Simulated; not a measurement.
A series of calculations on Ga$_{46}$SiO$_{72}$

## 1. Relaxation

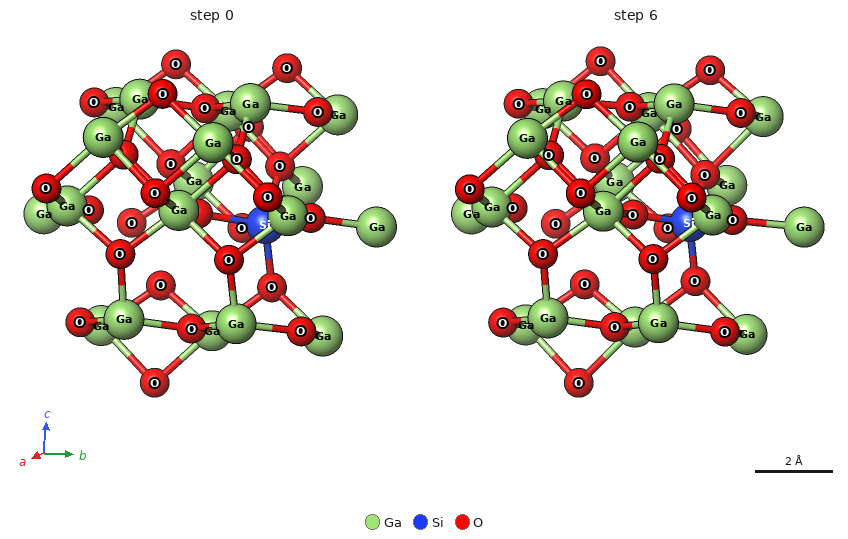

The structure of a defect cell of composition Ga₄₆SiO₇₂ (cell charge −1) before (left) and after (right) a relaxation, at one scale.

A ball-and-stick model of the atoms within 5.0 Å of the atom that moves most (axes of the cell of the calculation (origin shifted)), seen slightly off an axis.

Level of theory: DFT, PBEsol, PAW, plane waves. Settings: plane-wave cutoff 420 eV; k-point mesh 1 × 1 × 1; mesh shifted by (0.25, 0.25, 0.25); collinear spin; atoms relaxed in a fixed cell; force threshold 0.03 eV/Å; at most 80 steps.

Question: Summarise the run.

Answer: An O atom moves most: 0.31 Å along +b. Largest moves by element: O 0.31 Å, Ga 0.16 Å, Si 0.08 Å. The cell stays as it was. Some distances before and after: O–Si 1.863 → 1.590 Å, Ga–O 2.034 → 2.269 Å, O–Si 1.911 → 1.692 Å, O–Si 1.874 → 1.687 Å. Among the angles between lasting bonds that change: Ga–O–Si 123.3° → 136.1°, Ga–O–Si 112.3° → 124.4°, Ga–O–Si 111.0° → 120.4°. After 6 geometry steps the energy has fallen by 4.322 eV per cell of the calculation. Largest force component: 4.6 eV/Å at the start, 0.024 eV/Å at the end.

Limits of the set-up: the cell is charged, on a uniform background, and energies carry no finite-size correction.

## 2. Relaxation

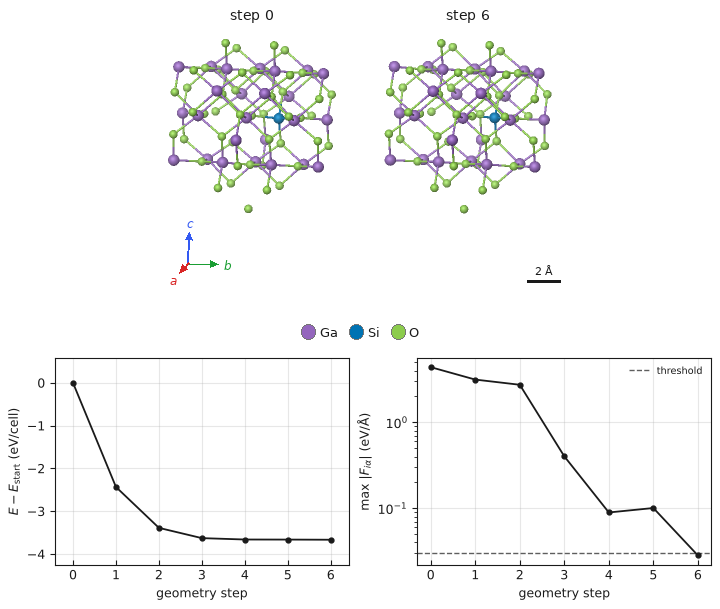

First and last geometry of a relaxation of a defect cell of composition Ga₄₆SiO₇₂, with the history of the run. A ball-and-stick model of the atoms within 5.8 Å of the atom that moves most (axes of the cell of the calculation (origin shifted)), seen slightly off an axis.

Level of theory: DFT, PBEsol, PAW, plane waves. (plane-wave cutoff 420 eV; k-point mesh 1 × 1 × 1; mesh shifted by (0.25, 0.25, 0.25); collinear spin; atoms relaxed in a fixed cell; force threshold 0.03 eV/Å; at most 80 steps)

### Did the run converge, and what did it change?

It converged. Over 6 geometry steps the energy falls by 3.666 eV per cell of the calculation. The largest force component goes from 4.4 to 0.028 eV/Å. The largest move is that of an O atom, 0.28 Å roughly along +b. Largest moves by element: O 0.28 Å, Ga 0.13 Å, Si 0.07 Å. The cell stays as it was. Near-neighbour distances that change, for instance: O–Si 1.863 → 1.595 Å, O–Si 1.911 → 1.692 Å, Ga–O 2.034 → 2.240 Å, O–Si 1.874 → 1.687 Å. Among the angles between lasting bonds that change: Ga–O–Si 123.3° → 134.9°, Ga–O–Si 112.3° → 123.7°, Ga–O–Si 111.0° → 119.6°.

## 3. Defect

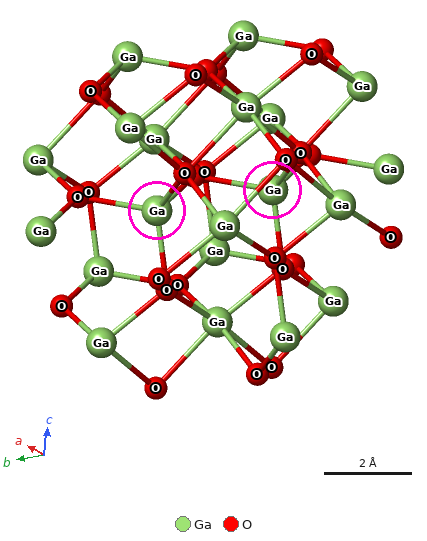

Perfect Ga2O3. Style: ball-and-stick. Shown: the atoms within 4.8 Å of one point, from a free direction.

All numbers below come from an electronic-structure code, DFT, PBEsol, PAW, plane waves. Set-up: plane-wave cutoff 420 eV; k-point mesh 1 × 1 × 1; mesh shifted by (0.25, 0.25, 0.25); collinear spin. Fermi-Dirac smearing of 0.01 eV. A uniform background neutralises the charged cell. The axes drawn are those of the host's conventional cell.

A gallium atom is replaced by silicon and a gallium atom is taken out (a vacancy), the two sites 3.0 Å apart at the ringed places, in charge state +1. The supercell has 120 sites, and the atoms are relaxed at the host's cell.

> How do the neighbours respond?

In the host the Ga atom has 4 O at 1.84 to 1.86 Å; the Si atom ends with 4 O at 1.61 to 1.69 Å. Around the empty Ga site the host had 4 O at 1.84 to 1.86 Å; after relaxation the nearest atoms are 4 O at 1.87 to 2.02 Å. Of the host's atoms, an oxygen atom moves furthest from its site, by 0.22 Å. The cell's net moment is 3.00 μB.

The relaxed defect, seen from the same direction:

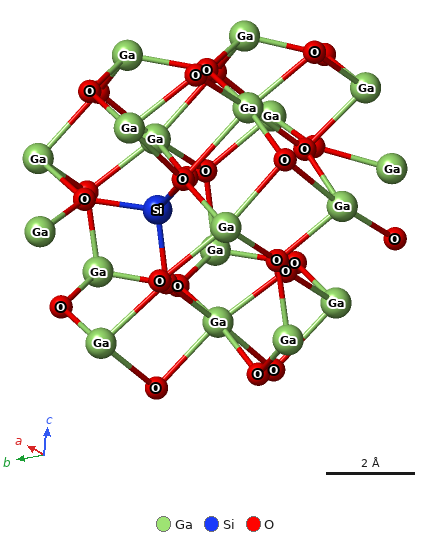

Limits of the set-up: the cell is charged, on a uniform background, and energies carry no finite-size correction.

## 4. Defect

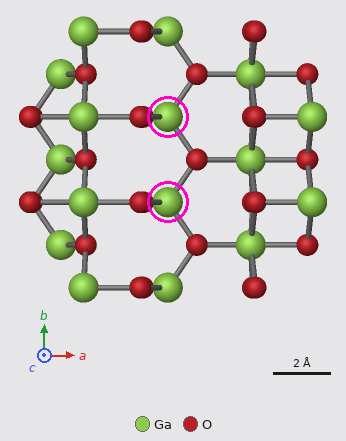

Perfect Ga₂O₃. The picture is a ball-and-stick view of the atoms within 6.0 Å of one point, in a slice 5.0 Å thick across the line of sight, seen along the c axis.

Level of theory: DFT, PBEsol, PAW, plane waves. (plane-wave cutoff 420 eV; k-point mesh 1 × 1 × 1; mesh shifted by (0.25, 0.25, 0.25); collinear spin) Fermi-Dirac smearing of 0.01 eV. A uniform background neutralises the charged cell. The axes drawn are those of the host's conventional cell.

A gallium atom is replaced by silicon and a gallium atom is taken out (a vacancy), the two sites 3.0 Å apart at the ringed places, in charge state −2. The supercell has 120 sites, and the atoms are relaxed at the host's cell.

Question: How do the neighbours respond?

Answer: In the host the Ga atom has 4 O at 1.84 to 1.86 Å; the Si atom ends with 4 O at 1.59 to 1.69 Å. Around the empty Ga site the host had 4 O at 1.84 to 1.86 Å; after relaxation the nearest atoms are 4 O at 1.92 to 2.09 Å. Of the host's atoms, an oxygen atom moves furthest from its site, by 0.28 Å. The Si atom itself moves 0.06 Å from where it was put. The cell ends without a net magnetic moment.

The relaxed defect, seen from the same direction:

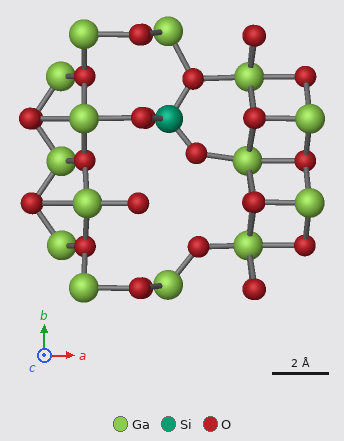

Limits of the set-up: the cell is charged, on a uniform background, and energies carry no finite-size correction.

Run times: 4 timed runs behind this (PBEsol relaxation; inputs of 119 atoms) took 11 to 16 s of wall time each, on one NVIDIA GB200 GPU, with 8 threads of Arm Neoverse V2. Launch command: `dft run in.yaml --threads 8 --pin off --max-ram 118750MiB --runs-dir r --events-out ev --progress --plain --backend cuda --devices 0, --max-vram 170GiB`. The machines were shared with other jobs. The program was a development build.
